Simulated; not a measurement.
The polonium ion Po²⁵⁺ in the configuration [Kr] 4d10 4f13 (high spin). Computed with the in-house radial solver: scalar-relativistic Kohn-Sham, PBEsol, spin-polarised, spherical densities, finite nucleus.

Wanted: the number of electrons inside radius r (solid) and the radial density 4πr²ρ (dashed).

The count levels off at 59 electrons. Half of them lie within 0.236 bohr, 90 % within 0.519 bohr and 99 % within 0.767 bohr. The radial density has minima at 0.0200, 0.0859 and 0.247 bohr, where the count stands at 1.9, 11.0 and 30.4; these part the shells that the density resolves.

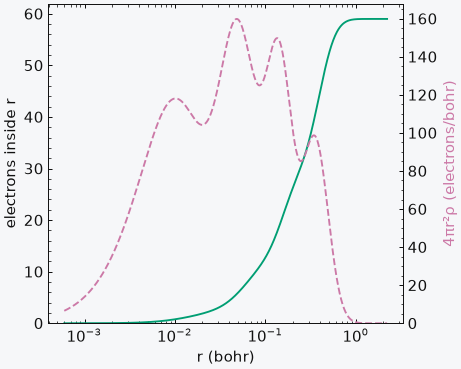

Cost: the run behind this took 0.23 s of wall time on one thread (processor not recorded).
